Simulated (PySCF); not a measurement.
# Cm⁶⁰⁺: atomic calculation

System: Cm⁶⁰⁺, configuration 1s2 2s2 2p6 3s2 3p6 3d10 4s2 4p6, multiplicity 1.
Method: unrestricted B97-3, even-tempered 17s11p8d4f4g, non-relativistic, point nucleus (PySCF).

## The input
```python
from pyscf import gto, scf, dft, mp, cc
mol = gto.M(atom="Cm 0 0 0", charge=60, spin=0, symmetry="D2h",
            basis=gto.etbs([(0, 17, 9.5, 2.5), (1, 11, 12, 2.5), (2, 8, 22, 2.5), (3, 4, 61, 2.7), (4, 4, 92, 2.7)]))
mf = dft.UKS(mol, xc="HYB_GGA_XC_B97_3")
mf.irrep_nelec = {'Ag': (6, 6), 'B1g': (1, 1), 'B2g': (1, 1), 'B3g': (1, 1), 'B1u': (3, 3), 'B2u': (3, 3), 'B3u': (3, 3)}
mf.kernel()
```

The script is an equivalent of what the driver set up; the driver started from orbitals of its own, so the log can be shorter than this script's would be, and it computed the properties (radii, ⟨L²⟩, response) afterwards. It held the occupations shell by shell, which the script's counts by irreducible representation don't always enforce.

Hardware: 1 CPU thread, shared host.

## The program's output (extracts)
```
damping factor = 0
level_shift factor = 0
DIIS = <class 'pyscf.scf.diis.CDIIS'>
diis_start_cycle = 1
diis_space = 10
diis_damp = 0
SCF conv_tol = 1e-09
SCF conv_tol_grad = None
number electrons alpha = 18  beta = 18
XC functionals = HYB_GGA_XC_B97_3
    T. W. Keal and D. J. Tozer.,  J. Chem. Phys. 123, 121103 (2005)
cycle= 1 E= -25466.4366798121  delta_E= -0.00873  |g|= 0.0177  |ddm|= 0.0616
cycle= 2 E= -25466.4366802111  delta_E= -3.99e-07  |g|= 0.000792  |ddm|= 0.000648
cycle= 3 E= -25466.4366802128  delta_E= -1.7e-09  |g|= 7.99e-05  |ddm|= 3.18e-05
cycle= 4 E= -25466.4366802129  delta_E= -7.28e-12  |g|= 1.55e-06  |ddm|= 3.33e-06
converged SCF energy = -25466.4366802129  <S^2> = -1.4210855e-14  2S+1 = 1
```

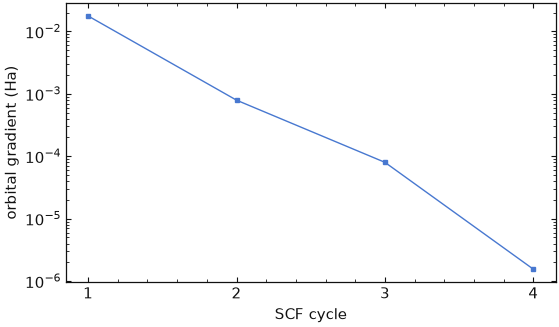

Fig. 1: Convergence: orbital gradient against the SCF cycle. The residual falls at every step. It goes from 0.018 to 1.6×10⁻⁶ in 4 steps.

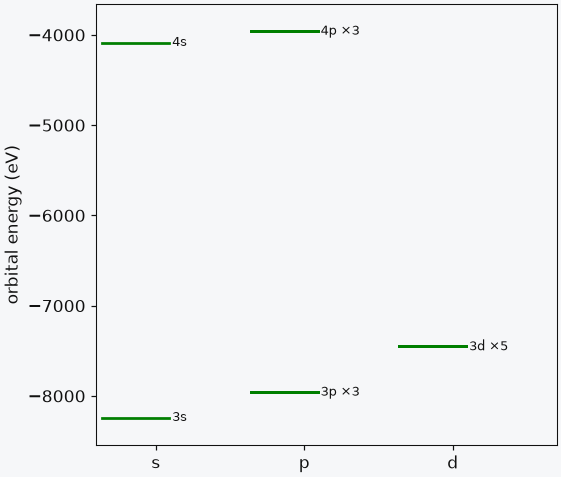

Fig. 2: Orbital energies of the mean field, from the top down to −8241 eV, by angular momentum; ×n counts the orbitals under one label. The highest filled orbital is 4p at −3961 eV, the lowest empty one d at −3685 eV.

## Results in brief

- outcome: converged
- total energy: −25466.4367 hartree
- kinetic energy: 25452.2398 hartree
- SCF iterations: 4
- CPU time: 5.4 s (integrals apart)

## Notes

Relativity is left out, which matters for an atom this heavy.
